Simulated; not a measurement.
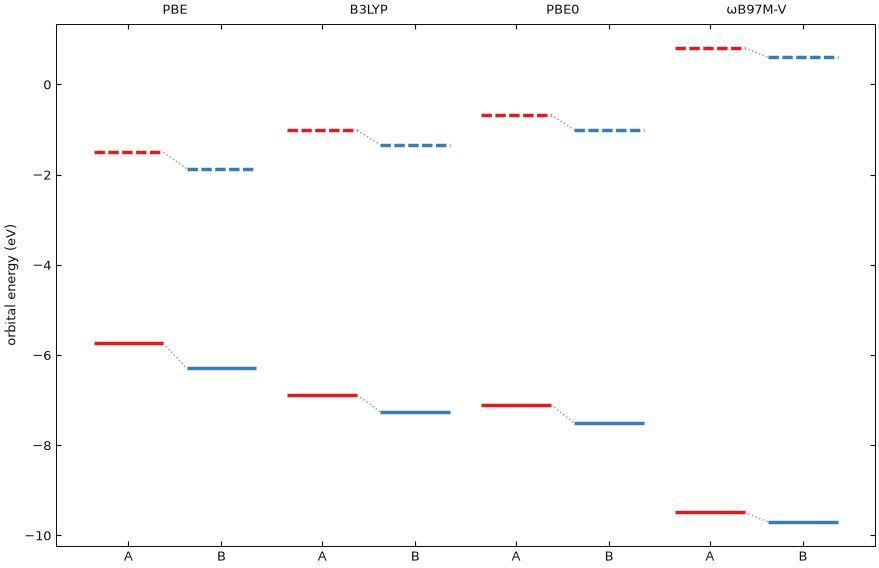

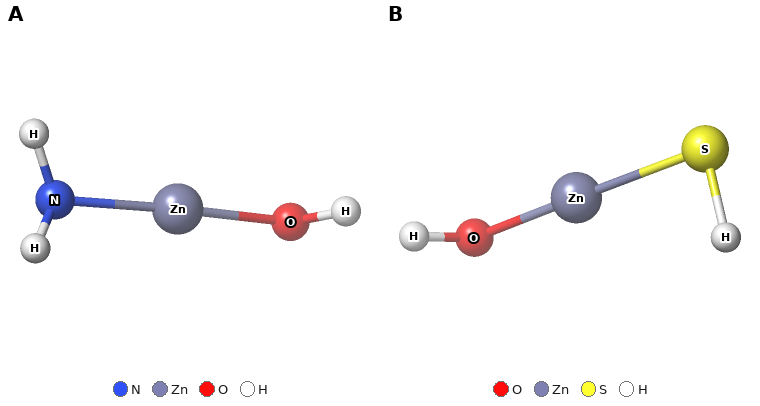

One change: A, ZnNH₃O (SMILES [NH2][Zn][OH]), becomes B, ZnH₂SO (SMILES [OH][Zn][SH]). NH₂ on Zn is replaced by SH. HOMO (solid) and LUMO (dashed) computed in def2-TZVPP at PBE0-D4/def2-TZVP geometries, both minima by their frequencies, gas phase. Empty levels above zero depend strongly on the basis.

**What does the change do to HOMO and LUMO?**

PBE: the HOMO falls by 0.55 eV, the LUMO falls by 0.36 eV, and the separation goes from 4.24 to 4.42 eV. B3LYP: the HOMO falls by 0.38 eV, the LUMO falls by 0.32 eV, and the separation goes from 5.87 to 5.92 eV. PBE0: the HOMO falls by 0.40 eV, the LUMO falls by 0.33 eV, and the separation goes from 6.43 to 6.50 eV. ωB97M-V: the HOMO falls by 0.21 eV, the LUMO falls by 0.21 eV, and the separation goes from 10.30 to 10.30 eV.

**Do the functionals agree on the effect?**

They agree on the direction for both levels; the HOMO shift lies between −0.55 and −0.21 eV and the LUMO shift between −0.36 and −0.21 eV, while the separations themselves differ by up to 6.1 eV between functionals.
